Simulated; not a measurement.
# States of O on Rh(111)

O on a (111) slab of Rh, 4 metal layers, three O atoms per 2 × 2 cell. Calculated with the PBE functional (a plane-wave cutoff of 420 eV and 12 × 12 × 1 k-points). Curves are smoothed (Gaussian, σ = 0.15 eV).

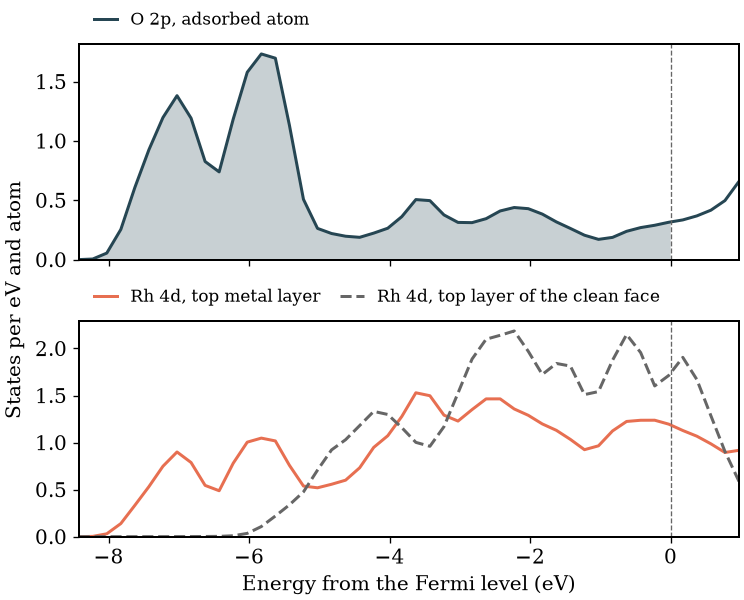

The filled O 2p states hold 4.6 electrons and peak at −7.0 eV and −5.8 eV. Counted from −8.4 eV up, the filled Rh 4d states of the top metal layer are centred at −3.4 eV, against −2.3 eV without O. The work function is 6.15 eV, against 5.14 eV for the clean face.

Wall times of the underlying runs (PBE, cutoff 420 eV), all on 1 × NVIDIA GB200 with 8 threads of Arm Neoverse V2, shared host:

| run | formula | atoms | k-mesh | wall time |
| --- | --- | --- | --- | --- |
| relaxation of atoms and DOS | Rh | 4 | 18×18×1 | 3.8 s |
| SCF, states at listed k-points and DOS | Rh16O3 | 19 | 12×12×1 | 12 s |
